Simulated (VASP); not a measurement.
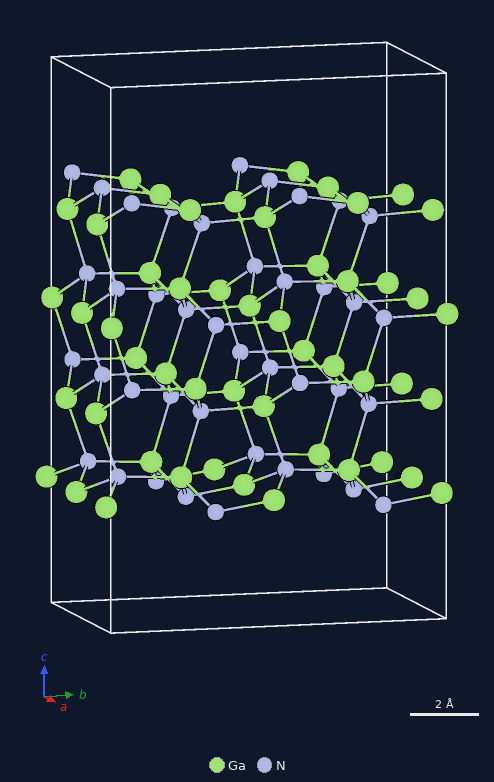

Figure 1. The structure (ball-and-stick view of the 2 × 2 repeat of the cell, with the vacuum cut short, seen slightly off an axis). Near neighbours in the crystal (not all of them lie inside the picture): Ga has 3 N at 1.82 to 1.91 Å; Ga has 4 N at 1.90 to 2.06 Å; N has 4 Ga at 1.91 to 2.06 Å; N has 3 Ga at 1.82 to 1.90 Å.

# Run report: GaN, workfunction calculation (part 1 of 3)

GaN (slab, 16 atoms in the cell), computed with Kohn-Sham DFT of a periodic cell, LDA, VASP PAW LDA potentials, recommended, no spin polarisation (VASP 6.6.1).

## INCAR
```
SYSTEM = GaN
  PREC = Accurate
  ENCUT = 520
  EDIFF = 1E-7
  ISMEAR = 0
  SIGMA = 0.02
  LREAL = .FALSE.
  LASPH = .TRUE.
  NELM = 80
  ALGO = Normal
  ISIF = 2
  LWAVE = .FALSE.
  LCHARG = .TRUE.
  GGA = CA
  LELF = .TRUE.
  LVHAR = .TRUE.
  LVACPOTAV = .TRUE.
```

## KPOINTS
```
regular mesh
0
G
  8 6 1
  0 0 0
```

## POSCAR
```
GaN
1.0
    3.1890000000      0.0000000000      0.0000000000
    0.0000000000      5.1850000000      0.0000000000
    0.0000000000      0.0000000000     23.2058500000
Ga N
8 8
Direct
    0.0000000000      0.9724030000      0.3100430000
    0.5000000000      0.5081620000      0.3340890000
    0.5000000000      0.0010822000      0.4214520000
    0.0000000000      0.5061560000      0.4585350000
    0.0000000000      0.0061560000      0.5414650000
    0.5000000000      0.5010820000      0.5785480000
    0.5000000000      0.0081616000      0.6659110000
    0.0000000000      0.4724030000      0.6899570000
    0.5000000000      0.1312190000      0.3383920000
    0.0000000000      0.6247020000      0.2979650000
    0.0000000000      0.1271700000      0.4601860000
    0.5000000000      0.6251050000      0.4187030000
    0.5000000000      0.1251050000      0.5812970000
    0.0000000000      0.6271700000      0.5398140000
    0.0000000000      0.1247020000      0.7020350000
    0.5000000000      0.6312190000      0.6616080000
```

Run as:
```bash
cat potpaw_LDA.64/Ga_d/POTCAR potpaw_LDA.64/N/POTCAR > POTCAR
mpirun -np 1 vasp_std > vasp.out
```

## OSZICAR
```
N       E                     dE             d eps       ncg     rms          rms(c)
DAV:   1     0.194148892090E+04    0.19415E+04   -0.65265E+04  3936   0.243E+03
DAV:   2     0.404032042968E+03   -0.15375E+04   -0.14579E+04  3488   0.735E+02
DAV:   3    -0.612966969654E+02   -0.46533E+03   -0.44468E+03  4616   0.257E+02
DAV:   4    -0.120693469155E+03   -0.59397E+02   -0.58392E+02  3928   0.910E+01
DAV:   5    -0.125238383179E+03   -0.45449E+01   -0.45249E+01  4856   0.268E+01    0.216E+01
DAV:   6    -0.107234449470E+03    0.18004E+02   -0.64040E+01  6040   0.668E+01    0.628E+00
DAV:   7    -0.107821929239E+03   -0.58748E+00   -0.11655E+01  4008   0.133E+01    0.535E+00
DAV:   8    -0.107553846112E+03    0.26808E+00   -0.18075E+00  4856   0.176E+01    0.190E+00
DAV:   9    -0.107450255283E+03    0.10359E+00   -0.44763E-01  4864   0.711E+00    0.722E-01
DAV:  10    -0.107458161641E+03   -0.79064E-02   -0.13291E-01  4056   0.241E+00    0.488E-01
DAV:  11    -0.107458124451E+03    0.37191E-04   -0.19275E-02  5136   0.183E+00    0.248E-01
DAV:  12    -0.107458276702E+03   -0.15225E-03   -0.63629E-03  5580   0.898E-01    0.149E-01
DAV:  13    -0.107458374740E+03   -0.98038E-04   -0.48917E-03  4290   0.441E-01    0.128E-01
DAV:  14    -0.107458613449E+03   -0.23871E-03   -0.10014E-03  4578   0.339E-01    0.791E-02
DAV:  15    -0.107458898276E+03   -0.28483E-03   -0.46584E-04  4564   0.276E-01    0.233E-02
DAV:  16    -0.107459179663E+03   -0.28139E-03   -0.29617E-04  4442   0.276E-01    0.320E-02
DAV:  17    -0.107459376226E+03   -0.19656E-03   -0.23902E-04  3982   0.148E-01    0.153E-02
DAV:  18    -0.107459531153E+03   -0.15493E-03   -0.84643E-05  4426   0.107E-01    0.829E-03
DAV:  19    -0.107459758429E+03   -0.22728E-03   -0.34209E-05  4288   0.579E-02    0.729E-03
DAV:  20    -0.107459888555E+03   -0.13013E-03   -0.11553E-05  4540   0.402E-02    0.781E-03
DAV:  21    -0.107460023899E+03   -0.13534E-03   -0.14436E-05  4140   0.466E-02    0.398E-03
DAV:  22    -0.107460072445E+03   -0.48546E-04   -0.38092E-06  4770   0.149E-02    0.175E-03
DAV:  23    -0.107460091299E+03   -0.18854E-04   -0.11117E-06  3466   0.147E-02    0.643E-04
DAV:  24    -0.107460102751E+03   -0.11452E-04   -0.10953E-06  3900   0.607E-03    0.395E-04
DAV:  25    -0.107460105431E+03   -0.26804E-05   -0.18115E-07  2770   0.393E-03    0.217E-04
DAV:  26    -0.107460107553E+03   -0.21217E-05   -0.12315E-07  2536   0.208E-03    0.171E-04
DAV:  27    -0.107460107681E+03   -0.12851E-06   -0.19984E-08  2512   0.131E-03    0.956E-05
DAV:  28    -0.107460107715E+03   -0.34186E-07   -0.88068E-09  2326   0.984E-04
   1 F= -.10746011E+03 E0= -.10746011E+03  d E =-.149623E-16
```

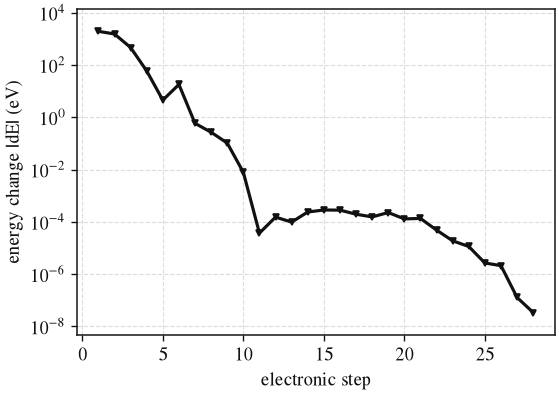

Figure 2. Convergence of the self-consistent field: energy change |dE| against the electronic step. It takes 28 electronic steps. The density is held fixed in the first few steps, and dE rises again when its update begins.

## Parts of OUTCAR
```
SYSTEM = GaN
   PREC = Accurate
   ENCUT = 520
   EDIFF = 1E-7
   ISMEAR = 0
   LREAL = .FALSE.
   LASPH = .TRUE.
   NELM = 80
   ISIF = 2
   GGA = CA

 ion  position               nearest neighbor table
   1  0.000  0.972  0.310-  10 1.82   9 1.91   9 1.91
   2  0.500  0.508  0.334-  10 1.90  10 1.90   9 1.96  12 2.06
   3  0.500  0.001  0.421-  11 1.94  11 1.94  12 1.95   9 2.04
   4  0.000  0.506  0.459-  12 1.94  12 1.94  11 1.97  14 1.99
   5  0.000  0.006  0.541-  13 1.94  13 1.94  14 1.97  11 1.99
   6  0.500  0.501  0.579-  14 1.94  14 1.94  13 1.95  16 2.04
   7  0.500  0.008  0.666-  15 1.90  15 1.90  16 1.96  13 2.06
   8  0.000  0.472  0.690-  15 1.82  16 1.91  16 1.91
   9  0.500  0.131  0.338-   1 1.91   1 1.91   2 1.96   3 2.04
  10  0.000  0.625  0.298-   1 1.82   2 1.90   2 1.90
  11  0.000  0.127  0.460-   3 1.94   3 1.94   4 1.97   5 1.99
  12  0.500  0.625  0.419-   4 1.94   4 1.94   3 1.95   2 2.06
  13  0.500  0.125  0.581-   5 1.94   5 1.94   6 1.95   7 2.06
  14  0.000  0.627  0.540-   6 1.94   6 1.94   5 1.97   4 1.99
  15  0.000  0.125  0.702-   8 1.82   7 1.90   7 1.90
  16  0.500  0.631  0.662-   8 1.91   8 1.91   7 1.96   6 2.04

  LATTYP: Found a simple orthorhombic cell.
 ALAT       =     3.1890000000
 B/A-ratio  =     1.6259015365
 C/A-ratio  =     7.2768422703

  Lattice vectors:

 A1 = (   3.1890000000,   0.0000000000,   0.0000000000)
 A2 = (   0.0000000000,   5.1850000000,   0.0000000000)
 A3 = (   0.0000000000,   0.0000000000,  23.2058500000)

Analysis of symmetry for initial positions (statically):
=====================================================================
 Subroutine PRICEL returns:
 Original cell was already a primitive cell.

 Routine SETGRP: Setting up the symmetry group for a
 simple orthorhombic supercell.

 Subroutine GETGRP returns: Found  4 space group operations
 (whereof  2 operations were pure point group operations)
 out of a pool of  8 trial point group operations.

The static configuration has the point symmetry C_1h.
 The point group associated with its full space group is C_2v.

Analysis of symmetry for dynamics (positions and initial velocities):
=====================================================================
 Subroutine PRICEL returns:
 Original cell was already a primitive cell.

 Routine SETGRP: Setting up the symmetry group for a
 simple orthorhombic supercell.

 Subroutine GETGRP returns: Found  4 space group operations
 (whereof  2 operations were pure point group operations)
 out of a pool of  8 trial point group operations.

The dynamic configuration has the point symmetry C_1h.
 The point group associated with its full space group is C_2v.

 Subroutine INISYM returns: Found  4 space group operations
 (whereof  2 operations are pure point group operations),
 and found     1 'primitive' translations

----------------------------------------------------------------------------------------

                                     Primitive cell

  volume of cell :     383.7079

  direct lattice vectors                    reciprocal lattice vectors
     3.189000000  0.000000000  0.000000000     0.313577924  0.000000000  0.000000000
     0.000000000  5.185000000  0.000000000     0.000000000  0.192864031  0.000000000
     0.000000000  0.000000000 23.205850000     0.000000000  0.000000000  0.043092582

  length of vectors
     3.189000000  5.185000000 23.205850000     0.313577924  0.192864031  0.043092582

  position of ions in fractional coordinates (direct lattice)
     0.000000000  0.972403000  0.310043000
     0.500000000  0.508162000  0.334089000
     0.500000000  0.001082200  0.421452000
     0.000000000  0.506156000  0.458535000
     0.000000000  0.006156000  0.541465000
     0.500000000  0.501082000  0.578548000
     0.500000000  0.008161600  0.665911000
     0.000000000  0.472403000  0.689957000
     0.500000000  0.131219000  0.338392000
     0.000000000  0.624702000  0.297965000
     0.000000000  0.127170000  0.460186000
     0.500000000  0.625105000  0.418703000
     0.500000000  0.125105000  0.581297000
     0.000000000  0.627170000  0.539814000
     0.000000000  0.124702000  0.702035000
     0.500000000  0.631219000  0.661608000

  ion indices of the primitive-cell ions
   primitive index   ion index
                 1           1
                 2           2
                 3           3
                 4           4
                 5           5
                 6           6
                 7           7
                 8           8
                 9           9
                10          10
                11          11
                12          12
                13          13
                14          14
                15          15
                16          16

----------------------------------------------------------------------------------------

 KPOINTS: regular mesh

Automatic generation of k-mesh.
 Grid dimensions read from file:
 generate k-points for:    8    6    1

 Generating k-lattice:

  Cartesian coordinates                     Fractional coordinates (reciprocal lattice)
     0.039197241  0.000000000  0.000000000     0.125000000  0.000000000  0.000000000
     0.000000000  0.032144005  0.000000000     0.000000000  0.166666667  0.000000000
     0.000000000  0.000000000  0.043092582     0.000000000  0.000000000  1.000000000

  Length of vectors
     0.039197241  0.032144005  0.043092582

  Shift w.r.t. Gamma in fractional coordinates (k-lattice)
     0.000000000  0.000000000  0.000000000

 Subroutine IBZKPT returns following result:
 ===========================================

 Found     20 irreducible k-points:

 Following reciprocal coordinates:
            Coordinates               Weight
  0.000000  0.000000  0.000000      1.000000
  0.125000  0.000000  0.000000      2.000000
  0.250000  0.000000  0.000000      2.000000
  0.375000  0.000000  0.000000      2.000000
  0.500000  0.000000  0.000000      1.000000
  0.000000  0.166667  0.000000      2.000000
  0.125000  0.166667  0.000000      4.000000
  0.250000  0.166667  0.000000      4.000000
  0.375000  0.166667  0.000000      4.000000
  0.500000  0.166667  0.000000      2.000000
  0.000000  0.333333  0.000000      2.000000
  0.125000  0.333333  0.000000      4.000000
  0.250000  0.333333  0.000000      4.000000
  0.375000  0.333333  0.000000      4.000000
  0.500000  0.333333  0.000000      2.000000
  0.000000  0.500000  0.000000      1.000000
  0.125000  0.500000  0.000000      2.000000
  0.250000  0.500000  0.000000      2.000000
  0.375000  0.500000  0.000000      2.000000
  0.500000  0.500000  0.000000      1.000000
   k-points           NKPTS =     20   k-points in BZ     NKDIM =     20   number of bands    NBANDS=     86
   number of dos      NEDOS =    301   number of ions     NIONS =     16
   total plane-waves  NPLWV = 172800
   dimension x,y,z NGX =    24 NGY =   40 NGZ =  180
   dimension x,y,z NGXF=    48 NGYF=   80 NGZF=  360
   ions per type =               8   8
   NGX,Y,Z   is equivalent  to a cutoff of  12.51, 12.83, 12.90 a.u.
   NGXF,Y,Z  is equivalent  to a cutoff of  25.02, 25.65, 25.79 a.u.
 SYSTEM =  GaN
   PREC   = accura    normal or accurate (medium, high low for compatibility)
   ISTART =      0    job   : 0-new  1-cont  2-samecut
   ICHARG =      2    charge: 1-file 2-atom 10-const
   ISPIN  =      1    spin polarized calculation?
   LNONCOLLINEAR =      F non collinear calculations
   LSORBIT =      F    spin-orbit coupling
   LASPH  =      T    aspherical Exc in radial PAW
   ENCUT  =  520.0 eV  38.22 Ry    6.18 a.u.   5.93  9.64 43.15*2*pi/ulx,y,z
   NELM   =     80;   NELMIN=  2; NELMDL= -5     # of ELM steps
   EDIFF  = 0.1E-06   stopping-criterion for ELM
   LREAL  =      F    real-space projection
   EDIFFG = 0.1E-05   stopping-criterion for IOM
   NSW    =      0    number of steps for IOM
   IBRION =     -1    ionic relax: 0-MD 1-quasi-New 2-CG
   NFREE  =      0    steps in history (QN), initial steepest desc. (CG)
   ISIF   =      2    stress and relaxation
   ISYM   =      2    0-nonsym 1-usesym 2-fastsym
   POTIM  = 0.5000    time-step for ionic-motion
   TEBEG  =    0.0;   TEEND  =   0.0 temperature during run
   PSTRESS=    0.0 pullay stress
   NELECT =     144.0000    total number of electrons
   NUPDOWN=      -1.0000    fix difference up-down
   EMIN   =  10.00;   EMAX   =-10.00  energy-range for DOS
   EFERMI =   0.00;   METHOD = LEGACY
   ISMEAR =     0;   SIGMA  =   0.02  broadening in eV -4-tet -1-fermi 0-gaus
   EFERMI_NEDOS =   21; number of points for ismear=-14 and -15
   IALGO  =     38    algorithm
   IMIX   =      4    mixing-type and parameters
     AMIX     =   0.40;   BMIX     =  1.00
     AMIX_MAG =   1.60;   BMIX_MAG =  1.00
  volume/ion in A,a.u.               =      23.98       161.84
  Fermi-wavevector in a.u.,A,eV,Ry     =   1.180852  2.231486 18.972114  1.394411
  Thomas-Fermi vector in A             =   2.317136
   LORBIT       =      0    0 simple, 1 ext, 2 COOP (PROOUT), +10 PAW based schemes
   GGA     = CA    functional components
   LHFCALC =     F    Hartree Fock is set to
   AEXX    =    0.0000 exact exchange contribution
   IVDW    =     0    specifies the selected vdW correction
   LEPSILON=     F    determine dielectric tensor
   LRPA    =     F    only Hartree local field effects (RPA)
 non-spin polarized calculation
 Gauss-broadening in eV      SIGMA  =   0.02
  energy-cutoff  :      520.00
  volume of cell :      383.71
 maximum number of plane-waves:     10384
 NGX is ok and might be reduce to    24
   NGX = 11   NGY = 19   NGZ = 87

 number of electron     143.9999999 magnetization

 Free energy of the ion-electron system (eV)
  ---------------------------------------------------
  ext. energy  EPLUGINS =         0.00000000
  ---------------------------------------------------
  free energy    TOTEN  =      -107.46010772 eV

  energy without entropy =     -107.46010772  energy(sigma->0) =     -107.46010772

 E-fermi :  -0.6078     XC(G=0):  -6.4288     alpha+bet : -6.3396

 val. band max:       -0.7180208778   @ k =   0.0000   0.0000   0.0000
 cond. band min:       0.7663294576   @ k =   0.0000   0.0000   0.0000
 fundamental gap:      1.4843503354
 Fermi energy:        -0.6077749589

 k-point     1 :       0.0000    0.0000    0.0000
  band No.  band energies     occupation
      1     -16.5646      2.00000
      2     -16.4415      2.00000
      3     -16.1536      2.00000
      4     -15.8650      2.00000
      5     -15.6935      2.00000
      6     -15.6457      2.00000
      7     -15.5700      2.00000
      8     -15.5497      2.00000
      9     -14.7201      2.00000
     10     -14.7197      2.00000
     11     -14.6533      2.00000
     12     -14.6505      2.00000
     13     -14.5924      2.00000
     14     -14.5924      2.00000
     15     -14.5771      2.00000
     16     -14.5736      2.00000
     17     -14.4462      2.00000
     18     -14.4367      2.00000
     19     -14.3994      2.00000
     20     -14.3984      2.00000
     21     -14.3392      2.00000
     22     -14.3294      2.00000
     23     -14.3066      2.00000
     24     -14.2884      2.00000
     25     -14.2830      2.00000
     26     -14.2705      2.00000
     27     -14.2157      2.00000
     28     -14.1671      2.00000
     29     -14.1398      2.00000
     30     -14.1324      2.00000
     31     -14.1098      2.00000
     32     -14.1014      2.00000
     33     -14.0402      2.00000
     34     -14.0044      2.00000
     35     -13.9874      2.00000
     36     -13.9091      2.00000
     37     -13.7880      2.00000
     38     -13.7879      2.00000
     39     -13.7037      2.00000
     40     -13.6993      2.00000
     41     -13.6225      2.00000
     42     -13.6223      2.00000
     43     -13.5140      2.00000
     44     -12.9325      2.00000
     45     -12.5227      2.00000
     46     -12.2863      2.00000
     47     -11.9813      2.00000
     48     -11.8823      2.00000
     49      -7.7288      2.00000
     50      -7.3564      2.00000
     51      -6.8850      2.00000
     52      -6.6969      2.00000
     53      -5.4726      2.00000
     54      -5.3052      2.00000
     55      -5.0496      2.00000
     56      -3.9115      2.00000
     57      -3.5857      2.00000
     58      -3.4566      2.00000
     59      -3.1911      2.00000
     60      -2.6960      2.00000
     61      -2.4656      2.00000
     62      -2.3589      2.00000
     63      -2.1334      2.00000
     64      -1.7407      2.00000
     65      -1.5986      2.00000
     66      -1.4729      2.00000
     67      -1.2353      2.00000
     68      -1.1515      2.00000
     69      -0.9749      2.00000
     70      -0.8527      2.00000
     71      -0.8153      2.00000
     72      -0.7180      2.00000
     73       0.7663      0.00000
     74       1.4883      0.00000
     75       2.8313      0.00000
     76       3.6198      0.00000
     77       3.9294      0.00000
     78       3.9941      0.00000
     79       4.5095      0.00000
     80       4.5619      0.00000
     81       4.8772      0.00000
     82       4.9340      0.00000
     83       5.3175      0.00000
     84       5.3281      0.00000
```

The VASP run behind this needed 18 min of wall time on one MPI rank of Intel Xeon Platinum 8488C (Sapphire Rapids). The host was shared with other jobs.
